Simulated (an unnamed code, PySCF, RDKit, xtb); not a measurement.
# Solving LiCN, step by step, part 2 of 2

Task: start from the formula LiCN, draw up candidate structures, narrow them down in stages, and characterise the one that lies lowest at 200 K.

xtb, the unnamed code and PySCF; isolated molecules.

## Step 13: Frequencies after a tight-binding relaxation (GFN2-xTB)

start.xyz

```xyz
3
c673
C     -0.420244    -0.803383    -0.929110
Li    -0.389901    -0.125590     1.078406
N      0.206345     0.149343    -0.630246
```

Launch:

```
xtb start.xyz --gfn 2 --ohess tight
```

Log (excerpt; [...] marks lines left out):

```text
* xtb version 6.7.1
[...]
          :  # basis functions                  12          :
[...]
          :  # electrons                        10          :
[...]
          :  Hamiltonian                  GFN2-xTB          :
[...]
          :  net charge                          0          :
          :  unpaired electrons                  0          :
[...]
   *** convergence criteria satisfied after 12 iterations ***
[...]
   *** GEOMETRY OPTIMIZATION CONVERGED AFTER 7 ITERATIONS ***
[...]
   *** convergence criteria satisfied after 3 iterations ***
[...]
         ::                     SUMMARY                     ::
         :::::::::::::::::::::::::::::::::::::::::::::::::::::
         :: total energy              -5.271740972338 Eh    ::
         :: gradient norm              0.000022290663 Eh/a0 ::
         :: HOMO-LUMO gap              3.945000845498 eV    ::
         ::.................................................::
         :: SCC energy                -5.371095999660 Eh    ::
         :: -> isotropic ES            0.028494783275 Eh    ::
         :: -> anisotropic ES          0.010133862669 Eh    ::
         :: -> anisotropic XC          0.005188587809 Eh    ::
         :: -> dispersion             -0.000702171466 Eh    ::
         :: repulsion energy           0.099355027322 Eh    ::
         :: add. restraining           0.000000000000 Eh    ::
         :: total charge               0.000000000000 e     ::
         :::::::::::::::::::::::::::::::::::::::::::::::::::::
[...]
         5        2.0000           -0.3517944              -9.5728 (HOMO)
         6                         -0.2068182              -5.6278 (LUMO)
[...]
     #   Z          covCN         q      C6AA      α(0)
     1   6          1.674    -0.149    35.836     9.705
     2   3          1.471     0.445    35.322    17.976
     3   7          1.618    -0.296    28.128     7.809
[...]
molecular dipole:
                 x           y           z       tot (Debye)
 q only:       -0.329       0.006       1.439
   full:       -0.476       0.145       2.515       6.516
molecular quadrupole (traceless):
[...]
          | TOTAL ENERGY               -5.271740972338 Eh   |
          | TOTAL ENTHALPY             -5.260399626152 Eh   |
          | TOTAL FREE ENERGY          -5.288124278306 Eh   |
          | GRADIENT NORM               0.000022071522 Eh/α |
[...]
```

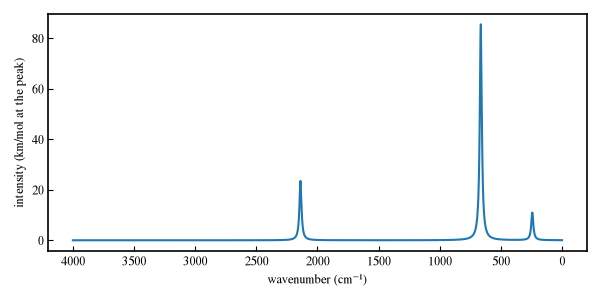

Harmonic infrared spectrum, unscaled, lines broadened by 10 cm⁻¹.

## Step 14: Electronic excitations (TD-PBE0/def2-SVPD)

An in-house driver calls PySCF's response routines at TD-PBE0/def2-SVPD; it has no typed input.

Log:

```text
coarse grid: 3224 points
cycle   1  E = -100.1284095964  dE =  7.650e-02  |g| = 3.658e-01  |ddm| = 1.904e+00
cycle   2  E = -100.0661306721  dE =  6.228e-02  |g| = 6.466e-01  |ddm| = 9.796e-01
cycle   3  E = -100.1602012291  dE = -9.407e-02  |g| = 1.224e-01  |ddm| = 5.632e-01
cycle   4  E = -100.1641681127  dE = -3.967e-03  |g| = 1.153e-02  |ddm| = 1.209e-01
cycle   5  E = -100.1642047748  dE = -3.666e-05  |g| = 2.067e-03  |ddm| = 1.395e-02
cycle   6  E = -100.1642059062  dE = -1.131e-06  |g| = 3.604e-04  |ddm| = 2.337e-03
final grid: 33048 points
cycle   7  E = -100.1711461349  dE = -3.956e-05  |g| = 3.713e-03  |ddm| = 3.770e-02
cycle   8  E = -100.1711474134  dE = -1.279e-06  |g| = 3.333e-03  |ddm| = 9.344e-03
cycle   9  E = -100.1711505903  dE = -3.177e-06  |g| = 4.742e-04  |ddm| = 4.065e-03
cycle  10  E = -100.1711506152  dE = -2.491e-08  |g| = 3.592e-04  |ddm| = 5.888e-04
cycle  11  E = -100.1711506447  dE = -2.955e-08  |g| = 2.536e-05  |ddm| = 2.788e-04
cycle  12  E = -100.1711506450  dE = -2.152e-10  |g| = 5.359e-06  |ddm| = 3.444e-05
converged SCF energy = -100.1711506450

Static polarisability (au): isotropic 22.938, principal 19.725 22.734 26.357

Singlet excitations
state   eV       nm        f      main configurations
  1   5.0398    246.0   0.02748   H->L 0.99
  2   6.1459    201.7   0.02846   H->L+1 0.94
  3   6.2343    198.9   0.02460   H-1->L 0.95
  4   6.4843    191.2   0.02862   H->L+2 0.96
  5   6.8221    181.7   0.01187   H-2->L 0.98
  6   7.0393    176.1   0.00005   H-1->L+1 0.81, H-1->L+5 0.09
  7   7.4973    165.4   0.04605   H->L+4 0.46, H->L+5 0.28, H->L+3 0.19
  8   7.6184    162.7   0.02193   H->L+3 0.69, H->L+4 0.20

Triplet excitations (Tamm-Dancoff, eV): 4.7095 5.1644 5.9997
```

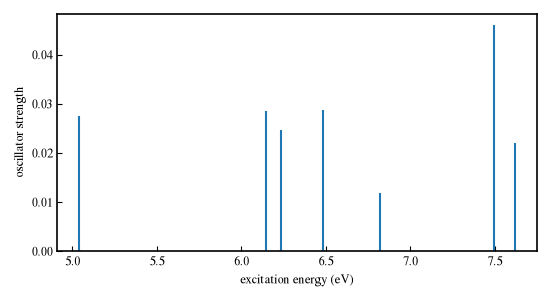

Vertical excitations as sticks.

The roots found:

| excited state | energy (eV) | strength |
| --- | --- | --- |
| 1 | 5.040 | 0.0275 |
| 2 | 6.146 | 0.0285 |
| 3 | 6.234 | 0.0246 |
| 4 | 6.484 | 0.0286 |
| 5 | 6.822 | 0.0119 |
| 6 | 7.039 | 0.0001 |
| 7 | 7.497 | 0.0461 |
| 8 | 7.618 | 0.0219 |

## Step 15: NMR shieldings (GIAO PBE0/pcSseg-1)

An in-house driver calls PySCF's response routines at GIAO PBE0/pcSseg-1; it has no typed input.

Log:

```text
coarse grid: 3224 points
cycle   1  E = -100.1858588592  dE =  8.984e-02  |g| = 3.800e-01  |ddm| = 1.540e+00
cycle   2  E = -100.1197248395  dE =  6.613e-02  |g| = 6.739e-01  |ddm| = 6.285e-01
cycle   3  E = -100.2194415517  dE = -9.972e-02  |g| = 1.260e-01  |ddm| = 4.036e-01
cycle   4  E = -100.2235022636  dE = -4.061e-03  |g| = 1.247e-02  |ddm| = 9.569e-02
cycle   5  E = -100.2235412782  dE = -3.901e-05  |g| = 1.848e-03  |ddm| = 1.068e-02
cycle   6  E = -100.2235420636  dE = -7.854e-07  |g| = 3.387e-04  |ddm| = 1.569e-03
final grid: 33048 points
cycle   7  E = -100.2303324973  dE = -4.261e-05  |g| = 4.233e-03  |ddm| = 2.327e-02
cycle   8  E = -100.2303335018  dE = -1.005e-06  |g| = 4.021e-03  |ddm| = 6.638e-03
cycle   9  E = -100.2303372476  dE = -3.746e-06  |g| = 1.058e-03  |ddm| = 3.017e-03
cycle  10  E = -100.2303374861  dE = -2.385e-07  |g| = 2.568e-04  |ddm| = 7.015e-04
cycle  11  E = -100.2303375015  dE = -1.542e-08  |g| = 2.746e-05  |ddm| = 1.530e-04
cycle  12  E = -100.2303375017  dE = -2.152e-10  |g| = 5.201e-06  |ddm| = 3.096e-05
converged SCF energy = -100.2303375017

GIAO shielding tensors (ppm)
atom      isotropic    diamagn.    paramagn.     s11        s22        s33       span
  0 C      -19.594     260.942    -280.536   -173.602   -147.001    261.822    435.424
  1 Li      89.683     100.544     -10.860     82.709     83.700    102.641     19.932
  2 N      -66.088     332.420    -398.509   -284.826   -227.178    313.739    598.565
```

Isotropic shieldings (absolute, not shifts):

| atoms | shielding (ppm) |
| --- | --- |
| C1 | -19.6 |
| Li2 | 89.7 |
| N3 | -66.1 |

## Step 16: The cation at the same geometry (PBE0/def2-TZVPD)

input.yaml

```yaml
crystal:
  periodic: [false, false, false]
  atoms:
    - {symbol: C, position_ang: [-0.420244, -0.803383, -0.929110]}
    - {symbol: Li, position_ang: [-0.389901, -0.125590, 1.078406]}
    - {symbol: N, position_ang: [0.206345, 0.149343, -0.630246]}
basis:
  gaussian:
    orbitals: def2-TZVPD
total_charge: 1
magnetization:
  spin_polarized: true
  initial_magnetization: 1
hamiltonian:
  xc: pbe0
```

Launch:

```
dft run input.yaml --threads 1 --pin off --max-ram 2610MiB --events-out events.jsonl --progress --plain --runs-dir runs
```

Log:

```text
Warning: RAYON_NUM_THREADS=1 ignored (pool sized by the plan → 1); use --threads N
[... 2 set-up lines as earlier in the session ...]
  parameter a = 0.25
  parameter kappa = 0.804
  parameter beta = 0.06672455060314922
  exchange = (1 - a)*pbe_x(kappa = kappa, mu = beta*pi^2/3) + a*exact_x
  correlation = pbe_c(beta = beta)
518 factors; their error is unknown
mean field evaluation 1: about -2704.7121 eV, gradient 6.2e1 eV
mean field evaluation 2: about -2651.5719 eV, gradient 1.1e2 eV
mean field evaluation 4: about -2718.6131 eV, gradient 4.4e0 eV
mean field evaluation 8: about -2718.7050 eV, gradient 1.6e-1 eV
mean field evaluation 16: about -2718.7160 eV, gradient 6.5e-4 eV
mean field -2718.71597838 eV, -99.9109693937 hartree, gradient 1.8e-5 eV, S^2 0.764437; 1 other end points of the search recorded, 0 dependent functions left out
reference -2718.71599982 eV, -99.9109701816 hartree; 8, 7 occupied and 83, 84 virtual orbitals, 518 factors
Total energy: -2718.71599982 eV, -99.9109701816 hartree
```

Wall time 2.3 s (1 thread of Arm Neoverse V1, shared host).

Difference from the parent: 10.03 eV.

## Step 17: The anion at the same geometry (PBE0/def2-TZVPD)

input.yaml

```yaml
basis:
  gaussian: {orbitals: def2-TZVPD}
crystal:
  periodic: [false, false, false]
  atoms:
    - {symbol: C, position_ang: [-0.420244, -0.803383, -0.929110]}
    - {symbol: Li, position_ang: [-0.389901, -0.125590, 1.078406]}
    - {symbol: "N", position_ang: [0.206345, 0.149343, -0.630246]}
total_charge: -1
magnetization: {spin_polarized: true, initial_magnetization: 1}
hamiltonian: {xc: {name: PBE0}}
scf: {lower_state_search: "off"}
```

Launch:

```
dft run input.yaml --threads 1 --pin off --max-ram 2610MiB --events-out events.jsonl --progress --plain --runs-dir runs
```

Log (excerpt; [...] marks lines left out):

```text
Warning: RAYON_NUM_THREADS=1 ignored (pool sized by the plan → 1); use --threads N
[... 2 set-up lines as earlier in the session ...]
[...]
518 factors; their error is unknown
[...]
mean field -2729.26404514 eV, -100.2986036974 hartree, gradient 9.7e-6 eV, S^2 0.750051; 0 other end points of the search recorded, 0 dependent functions left out
reference -2729.26408187 eV, -100.2986050471 hartree; 9, 8 occupied and 82, 83 virtual orbitals, 518 factors
Total energy: -2729.26408187 eV, -100.2986050471 hartree
Checks for a lower state left out: stability, starts, cluster_reference, orbital_swaps, neighbouring_geometries, increment
```

Wall time 1.1 s (1 thread of Arm Neoverse V1, shared host).

Parent less the species with the added electron: 0.52 eV.

## Step 18: The triplet at the same geometry (PBE0/def2-TZVPD)

input.yaml

```yaml
crystal:
  periodic: [false, false, false]
  atoms:
    - {symbol: C, position_ang: [-0.420244, -0.803383, -0.929110]}
    - {symbol: Li, position_ang: [-0.389901, -0.125590, 1.078406]}
    - {symbol: N, position_ang: [0.206345, 0.149343, -0.630246]}
basis:
  gaussian:
    orbitals: def2-TZVPD
magnetization:
  spin_polarized: true
  initial_magnetization: 2
hamiltonian:
  xc: {name: PBE0}
```

Launch:

```
dft run input.yaml --threads 1 --pin off --max-ram 2610MiB --events-out events.jsonl --progress --plain --runs-dir runs
```

Log (excerpt; [...] marks lines left out):

```text
Warning: RAYON_NUM_THREADS=1 ignored (pool sized by the plan → 1); use --threads N
[... 7 set-up lines as earlier in the session ...]
518 factors; their error is unknown
mean field evaluation 1: about -2717.2640 eV, gradient 3.9e1 eV
mean field evaluation 2: about -2692.3145 eV, gradient 7.5e1 eV
mean field evaluation 4: about -2723.6224 eV, gradient 6.5e0 eV
mean field evaluation 8: about -2723.9587 eV, gradient 9.7e-2 eV
mean field evaluation 16: about -2723.9661 eV, gradient 2.2e-3 eV
mean field evaluation 32: about -2723.0980 eV, gradient 6.4e0 eV
mean field -2723.96610344 eV, -100.1039079310 hartree, gradient 2.0e-5 eV, S^2 2.009542; 5 other end points of the search recorded, 0 dependent functions left out
reference -2723.96614209 eV, -100.1039093513 hartree; 9, 7 occupied and 82, 84 virtual orbitals, 518 factors
Total energy: -2723.96614209 eV, -100.1039093513 hartree
```

Wall time 3.6 s (1 thread of Arm Neoverse V1, shared host).

It lies 4.78 eV above the singlet.

## Step 19: Stability of the closed-shell solution (PBE0/def2-SVP)

calc.py

```python
# CLiN
from pyscf import gto, dft

mol = gto.M(
    atom='''
C       -0.420244      -0.803383      -0.929110
Li      -0.389901      -0.125590       1.078406
N        0.206345       0.149343      -0.630246
''',
    charge=0,
    max_memory=1860,
    verbose=3,
    basis='def2-svp',
)

myscf = dft.RKS(mol, xc='pbe0')
myscf = myscf.density_fit(auxbasis='def2-universal-jkfit')
myscf.grids.level = 3
myscf.max_cycle = 100
myscf.kernel()
if not myscf.converged:
    myscf = myscf.newton().run(myscf.mo_coeff, myscf.mo_occ)

e_tot = myscf.e_tot
print('E(%s) = %.9f' % ('PBE0', e_tot))
mo_i, mo_e, stable_i, stable_e = myscf.stability(internal=True, external=True, return_status=True)
print('stable: internal', stable_i, 'external', stable_e)
```

Launch:

```
OMP_NUM_THREADS=1 python calc.py
```

Log:

```text
converged SCF energy = -100.164356835936
E(PBE0) = -100.164356836
<class 'pyscf.df.df_jk.DFRKS'> wavefunction is stable in the internal stability analysis
<class 'pyscf.df.df_jk.DFRKS'> wavefunction is stable in the real -> complex stability analysis
<class 'pyscf.df.df_jk.DFRKS'> wavefunction is stable in the RHF/RKS -> UHF/UKS stability analysis
stable: internal True external True
```

## Step 20: What came out

The summary covers parts 1 to 2.

| quantity | value |
| --- | --- |
| lowest structure found | [Li]1[C][N]1 ‡, singlet, Cs |
| next finalist | [Li][N+]#[C-], singlet, 0.7 kcal/mol higher in G |
| share at equilibrium, among the finalists | 85.9 % |
| funnel | 4 starts, 3 minima at GFN2-xTB, 6 screening runs, 3 relaxed, 3 ranked |
| harmonic wavenumbers, lowest and highest (PBE0-D3(BJ)/def2-SVP) | 173 and 2168 cm⁻¹ |
| rotational constants, same geometry | 2.071, 0.8349, 0.595 cm⁻¹ |
| dipole moment (PBE0/def2-TZVPD) | 6.87 D |
| HOMO energy (PBE0/def2-TZVPD) | -7.35 eV |
| LUMO energy (PBE0/def2-TZVPD) | -1.29 eV |
| HOMO–LUMO gap (PBE0/def2-TZVPD) | 6.06 eV |
| lowest excitation (TD-PBE0/def2-SVPD) | 5.04 eV (f = 0.027) |
| strongest of the states computed, same level | 7.50 eV (f = 0.046) |
| lowest triplet excitation, same level, Tamm-Dancoff | 4.71 eV |
| vertical ionisation energy | 10.03 eV |
| vertical electron affinity | 0.52 eV |
| vertical triplet less singlet | +4.78 eV |

In words: The search ends on `[Li]1[C][N]1` ‡. It came from a random start; the drawn patterns missed it. The next finalist is drawn with the same bonds, or is the same ion pair with the metal elsewhere. At 0.7 kcal/mol the two aren't resolved. The thermal terms turn the order: in electronic energy alone `[Li][N+]#[C-]` is lowest. GFN2-xTB, HF/STO-3G and MP2/def2-QZVPP already put its bonding pattern lowest among the structures in one piece; r2SCAN-D4/def2-SVP, PBE0-D3(BJ)/def2-SVP and HF/def2-QZVPP favour the singlet [Li][N+]#[C-]. The search is not exhaustive (a finite list of starts, one conformer a finalist), so a lower isomer can't be ruled out. Bonds to the alkali or alkaline-earth atom are largely ionic, and its place along soft bends is ill-defined.

‡ marks the bonded skeleton alone, with all bonds drawn single: no Lewis structure was assigned that passes a check against the bond lengths.
